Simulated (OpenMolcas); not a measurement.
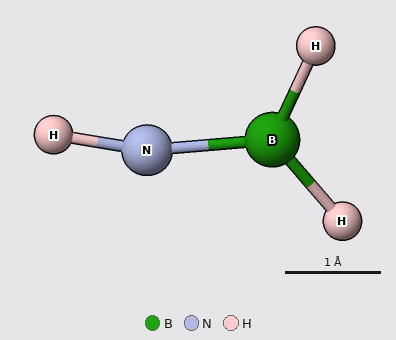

**Figure 1.** The structure as given in the input (ball-and-stick view, seen at a tilt). Bond lengths as drawn: B–H 1.20 to 1.21 Å, B–N 1.33 Å and H–N 1.00 Å.

# BNH₃: single-point calculation (part 1 of 2)

System: BNH₃, multiplicity 2.
Method: CASSCF/ANO-RCC-VDZP, DKH2 (OpenMolcas 26.06).

The geometry comes from this level: PBE0-D4/def2-TZVP.

Input
```
>>> EXPORT MOLCAS_PRINT=2
&GATEWAY
Coord = input.xyz
Basis = ANO-RCC-MB
Group = NoSym
&SEWARD
&RASSCF
FileOrb = $CurrDir/step1.RasOrb
Alter = 2
1 5 7
1 9 11
Spin = 2
Nactel = 3 0 0
Inactive = 6
Ras2 = 3
OrbListing = Nothing
>>> COPY $Project.RunFile RUNFIL1
>>> COPY $Project.RasOrb INPORB
&GATEWAY
Coord = input.xyz
Basis = ANO-RCC-VDZP
Group = NoSym
&SEWARD
>>> COPY $Project.RunFile RUNFIL2
&EXPBAS
&RASSCF
FileOrb = $Project.ExpOrb
Spin = 2
Nactel = 3 0 0
Inactive = 6
Ras2 = 3
OrbListing = Nothing
OrbAppear = Compact
```

File input.xyz
```
5

B     -0.310800    -0.370100    -0.091600
N      0.531200     0.655200    -0.019800
H     -0.414800    -1.107400     0.862500
H     -0.964100    -0.573100    -1.081900
H      1.208400     1.321700     0.289300
```

Machine: 1 thread of AMD EPYC (Zen 3), 128 GiB of memory available, shared host.

Launched with:
```bash
export MOLCAS_MEM=1860
pymolcas step2.input > step2.log
```

What the program printed
```
--- Start Module: gateway ---

                                              &GATEWAY

                       available to each process: 1.9 GB of memory, 1 thread

++    Symmetry information:
      ---------------------

                    Character Table for C1

                             E
                    a        1  x, y, xy, Rz, z, xz, Ry, yz, Rx, I
--

++    Basis set information:
      ----------------------

      Basis set label: B.ANO-RCC...2S1P.

      Electronic valence basis set:
      ------------------
      Associated Effective Charge   5.000000 au
      Associated Actual Charge      5.000000 au
      Nuclear Model: Point charge

      Shell  nPrim  nBasis  Cartesian Spherical Contaminant
         s      14       2        X
         p       9       1        X

      Basis set label: N.ANO-RCC...2S1P.

      Electronic valence basis set:
      ------------------
      Associated Effective Charge   7.000000 au
      Associated Actual Charge      7.000000 au
      Nuclear Model: Point charge

      Shell  nPrim  nBasis  Cartesian Spherical Contaminant
         s      14       2        X
         p       9       1        X

      Basis set label: H.ANO-RCC...1S.

      Electronic valence basis set:
      ------------------
      Associated Effective Charge   1.000000 au
      Associated Actual Charge      1.000000 au
      Nuclear Model: Point charge

      Shell  nPrim  nBasis  Cartesian Spherical Contaminant
         s       8       1        X
--

++    Molecular structure info:
      -------------------------

                    ************************************************
                    **** Cartesian Coordinates / bohr, angstrom ****
                    ************************************************

     Center  Label                x              y              z                     x              y              z
        1      B1              -0.587327      -0.699388      -0.173099             -0.310800      -0.370100      -0.091600
        2      N2               1.003823       1.238149      -0.037417              0.531200       0.655200      -0.019800
        3      H3              -0.783858      -2.092683       1.629889             -0.414800      -1.107400       0.862500
        4      H4              -1.821885      -1.083002      -2.044495             -0.964100      -0.573100      -1.081900
        5      H5               2.283545       2.497651       0.546698              1.208400       1.321700       0.289300

                    ***************************************
                    *    InterNuclear Distances / bohr    *
                    ***************************************

               1 B1            2 N2            3 H3            4 H4            5 H5
    1 B1       0.000000
    2 N2       2.510819        0.000000
    3 H3       2.287064        4.131603        0.000000
    4 H4       2.274514        4.171418        3.949436        0.000000
    5 H5       4.356727        1.888181        5.626138        6.032405        0.000000

                    *******************************************
                    *    InterNuclear Distances / angstrom    *
                    *******************************************

               1 B1            2 N2            3 H3            4 H4            5 H5
    1 B1       0.000000
    2 N2       1.328668        0.000000
    3 H3       1.210262        2.186350        0.000000
    4 H4       1.203621        2.207419        2.089952        0.000000
    5 H5       2.305481        0.999182        2.977224        3.192211        0.000000

                    **************************************
                    *    Valence Bond Angles / degree    *
                    **************************************
                          Atom centers                 Phi
                      2 N2       1 B1       3 H3       118.81
                      2 N2       1 B1       4 H4       121.24
                      3 H3       1 B1       4 H4       119.95
                      1 B1       2 N2       5 H5       163.94

           ***************************************************************
           *              Valence Dihedral Angles / degree               *
           ***************************************************************
                    Atom centers                       Phi1     Phi2     Theta
           3 H3       1 B1       2 N2       5 H5        118.81   163.94    -0.15
           4 H4       1 B1       2 N2       5 H5        121.24   163.94   179.85
--

            Nuclear Potential Energy             27.14813580 au

--- Stop Module: gateway /rc=_RC_ALL_IS_WELL_ ---

--- Start Module: seward ---

                                              &SEWARD

                       available to each process: 1.9 GB of memory, 1 thread

               SEWARD will generate:
                  Multipole Moment integrals up to order  2
                  Kinetic Energy integrals
                  Nuclear Attraction integrals (point charge)
                  One-Electron Hamiltonian integrals
                  Velocity integrals
                  Relativistic Douglas-Kroll-Hess integrals:
                    - Parametrization         : EXP
                    - DKH order of Hamiltonian: 2
                    - DKH order of Properties : 0
                         - multipole moment operators
                         - electric potential operators
                         - contact operators
                  Orbital angular momentum around (  0.2592   0.3194  -0.0819 )
                  Velocity quadrupole around (  0.2592   0.3194  -0.0819 )
                  Atomic mean-field integrals
                  Two-Electron Repulsion integrals

                   Integrals are discarded if absolute value <: 1.00E-14
                   Integral cutoff threshold is set to       <: 1.00E-16

            Nuclear Potential Energy             27.14813580 au

      Basis set specifications :
      Symmetry species         a
      Basis functions           13

--- Stop Module: seward /rc=_RC_ALL_IS_WELL_ ---
--- Module seward spent 2 seconds ---

--- Start Module: rasscf ---

                                              &RASSCF

                       available to each process: 1.9 GB of memory, 1 thread

      Header of the ONEINT file:
      --------------------------

      OrdInt status: non-squared

      Cartesian coordinates in angstrom:
      -----------------------------------------------------
      No.  Label        X            Y            Z
      -----------------------------------------------------
       1   B1        -0.31080000  -0.37010000  -0.09160000
       2   N2         0.53120000   0.65520000  -0.01980000
       3   H3        -0.41480000  -1.10740000   0.86250000
       4   H4        -0.96410000  -0.57310000  -1.08190000
       5   H5         1.20840000   1.32170000   0.28930000
      -----------------------------------------------------
      Nuclear repulsion energy =   27.14813580

++    Wave function specifications:
      -----------------------------

      Number of closed shell electrons          12
      Number of electrons in active shells       3
      Max number of holes in RAS1 space          0
      Max nr of electrons in RAS3 space          0
      Number of inactive orbitals                6
      Number of active orbitals                  3
      Number of secondary orbitals               4
      Spin quantum number                      0.5
      State symmetry                             1
--

++    Orbital specifications:
      -----------------------

      Symmetry species                           1
                                                 a
      Frozen orbitals                            0
      Inactive orbitals                          6
      Active orbitals                            3
      RAS1 orbitals                              0
      RAS2 orbitals                              3
      RAS3 orbitals                              0
      Secondary orbitals                         4
      Deleted orbitals                           0
      Number of basis functions                 13
--

++    CI expansion specifications:
      ----------------------------

      Number of CSFs                             8
      Number of determinants                     9
      Number of root(s) required                 1
      Root chosen for geometry opt.              1
      CI root used                               1

      highest root included in the CI            1
      max. size of the explicit Hamiltonian      8
--

++    Optimization specifications:
      ----------------------------

      RASSCF algorithm: Conventional
      Maximum number of macro iterations       200
      Maximum number of SX iterations          100
      Threshold for RASSCF energy            1.000E-08
      Threshold for max MO rotation          1.000E-01
      Threshold for max BLB element          1.000E-04
      Level shift parameter                  5.000E-01
      Make Quasi-Newton update
--

      The MO-coefficients are taken from the file:
      step1.RasOrb
      Title: RASSCF canonical orbitals for CASPT2

      Total molecular charge    0.00

      Molecular orbitals exchanged:
        In symmetry  1 :   5   7
        In symmetry  1 :   9  11

      ************************************************************************************************************************
      *                                            Wave function control section                                             *
      ************************************************************************************************************************

                                         RASSCF iterations: Energy and convergence statistics
                                         ----------------------------------------------------

          iter iter root      energy       change     param      element    value   shift minimum  type update hh:mm:ss
 Nr of preliminary CI iterations:   1
        1   1    5    1   -80.77527614    0.00E+00  -2.49E-01*   4   7 1 -3.28E-03*  0.21   0.00    SX    NO    0:00:00
        2   1    5    1   -80.77680220   -1.53E-03*  6.44E-02    7  12 1 -1.35E-03*  0.21   0.00    SX    NO    0:00:00
        3   1    5    1   -80.77719109   -3.89E-04* -9.45E-02    6   7 1  1.67E-03*  0.21   0.00    SX    NO    0:00:00
        4   1    5    1   -80.77792958   -7.38E-04* -1.30E-01*   6   7 1  2.59E-03*  0.21   0.00    SX    NO    0:00:00
        5   1    6    1   -80.77939295   -1.46E-03* -1.29E-01*   6   7 1  3.53E-03*  0.21   2.50    LS   YES    0:00:00
        6   1    6    1   -80.78112432   -1.73E-03* -1.28E-01*   6   7 1  3.81E-03*  0.21   2.50    LS   YES    0:00:00
        7   1    6    1   -80.78274182   -1.62E-03* -2.24E-01*   6   7 1  3.17E-03*  0.21   2.50    QN   YES    0:00:00
        8   1    6    1   -80.78430084   -1.56E-03*  2.43E-02    6   9 1 -6.13E-03*  0.21   1.08    QN   YES    0:00:00
        9   1    5    1   -80.78440436   -1.04E-04*  1.48E-02    6   9 1 -3.02E-03*  0.21   1.64    LS   YES    0:00:00
       10   1    5    1   -80.78442313   -1.88E-05* -1.62E-02    7  12 1  1.45E-03*  0.21   1.06    QN   YES    0:00:00
       11   1    5    1   -80.78444079   -1.77E-05* -3.24E-03    7  13 1  5.42E-04*  0.21   1.22    QN   YES    0:00:00
       12   1    5    1   -80.78444291   -2.12E-06* -1.30E-03    6   9 1  2.93E-04*  0.21   1.40    LS   YES    0:00:00
       13   1    5    1   -80.78444311   -1.95E-07* -1.34E-03    6   9 1  2.83E-04*  0.21   1.01    QN   YES    0:00:00
       14   1    4    1   -80.78444332   -2.17E-07*  4.66E-04    7  12 1 -7.12E-05   0.21   1.38    QN   YES    0:00:00
       15   1    4    1   -80.78444335   -2.28E-08*  2.26E-05    5  11 1 -1.54E-05   0.21   1.06    QN   YES    0:00:00
       16   1    3    1   -80.78444335   -8.82E-10   2.22E-05    5  11 1 -7.72E-06   0.21   1.44    QN   YES    0:00:00
      Convergence after 16 iterations
       17   1    3    1   -80.78444335   -2.08E-10   2.22E-05    4  13 1  2.05E-06   0.21   1.44    QN   YES    0:00:00

      ************************************************************************************************************************
                                                      Wave function printout:
                       occupation of active orbitals, and spin coupling of open shells (u,d: Spin up or down)
      ************************************************************************************************************************

      Note: transformation to natural orbitals
      has been made, which may change the order of the CSFs.

      printout of CI-coefficients larger than  0.05 for root  1
      energy=     -80.784443
      conf/sym  111     Coeff  Weight
             1  2u0  -0.99497 0.98996
             8  0u2  -0.08066 0.00651

      Natural orbitals and occupation numbers for root  1
      sym 1:   1.982708   1.000144   0.017148

      ************************************************************************************************************************
      *                                                    Final results                                                     *
      ************************************************************************************************************************

++    Final optimization conditions:
      ------------------------------

      Average CI energy                             -80.78444335
      RASSCF energy for state  1                    -80.78444335
      Super-CI energy                                -0.00000000
      RASSCF energy change                           -0.00000000
      Max change in MO coefficients               2.097E-05
      Max non-diagonal density matrix element     2.217E-05
      Maximum BLB matrix element                  2.049E-06
      (orbital pair   4,  13 in symmetry   1)
      Norm of electronic gradient            3.519E-06
--

      Final state energy(ies):
      ------------------------

::    RASSCF root number  1 Total energy:    -80.78444335
      Von Neumann Entropy (Root   1) =  0.57126

      Mulliken population analysis for root number:  1
      -----------------------------------------------

++    Molecular charges:
      ------------------

      Mulliken charges per centre
      ---------------------------

                B1      N2      H3      H4      H5
      Total    4.9463  7.4179  0.9723  0.9692  0.6943

      N-E      0.0537 -0.4179  0.0277  0.0308  0.3057

      Total electronic charge=   15.000000

      Total            charge=   -0.000000
--

      Expectation values of various properties for root number:  1
      -----------------------------------------------------------

++    Molecular properties:
      ---------------------

      Charge (e):
                      =   -0.0000
      Dipole Moment (debye):
      Origin of the operator (angstrom)=    0.1371    0.1690   -0.0433
                   X=  1.3802E+00               Y=  1.4942E+00               Z=  4.1554E-01           Total=  2.0761E+00
      Quadrupole Moment (debye*angstrom):
      Origin of the operator (angstrom)=    0.1371    0.1690   -0.0433
                  XX= -1.4474E+01              XY=  9.8606E-01              XZ=  3.0948E-01              YY= -1.4558E+01
                  YZ=  6.5095E-01              ZZ= -1.5806E+01
      In traceless form (debye*angstrom)
                  XX=  7.0821E-01              XY=  1.4791E+00              XZ=  4.6422E-01              YY=  5.8245E-01
                  YZ=  9.7643E-01              ZZ= -1.2907E+00
--

      Mulliken spin population analysis for root number:  1
      ---------------------------------------------------

++    Molecular charges:
      ------------------

      Mulliken spin population per centre
      ---------------------------
```

Cost: the OpenMolcas run behind this (5 atoms in its input) took 14 s of wall time on one thread of AMD EPYC 7R43 (Zen 3). The machine was shared with other jobs, which can slow a run.
